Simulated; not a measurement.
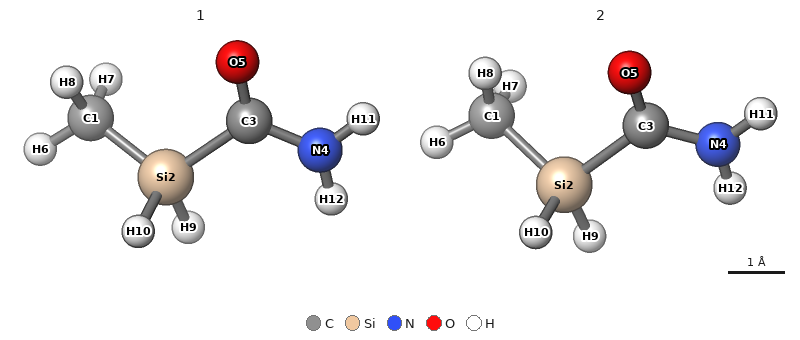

Two geometries of C₂H₇NOSi (coarse preliminary run), drawn at one scale. One is the start of a relaxation, the other its converged end. Style: ball-and-stick. Shown at a tilt.

Theory: RKS PBE-D4/def2-SVP. Set-up: force threshold 0.03 eV/Å; at most 200 steps.

### Which of the two is the end point?

Structure 2 is the relaxed one. The start comes from a force field. The energy falls by 0.263 eV in 10 accepted moves (11 points after the start). Largest force component: 2.9 eV/Å at the start, 0.023 eV/Å at the end. The line search rejected the trial step at point 7 of the run, counted from 0. The largest move after the best rigid fit is that of H8, 0.38 Å. By element the largest moves are H 0.38 Å, O 0.34 Å, N 0.16 Å, C 0.15 Å, Si 0.14 Å. Among the contacts that change: C1–Si2 1.786 → 1.881 Å, Si2–C3 1.899 → 1.942 Å, N4–H11 0.990 → 1.025 Å, C1–H6 1.137 → 1.108 Å. Among the angles between lasting bonds that change: Si2–C1–H8 114.2° → 107.5°, C1–Si2–C3 111.6° → 105.9°, C3–Si2–H10 112.3° → 106.6°. The run took roughly 60 core-seconds on a shared host.
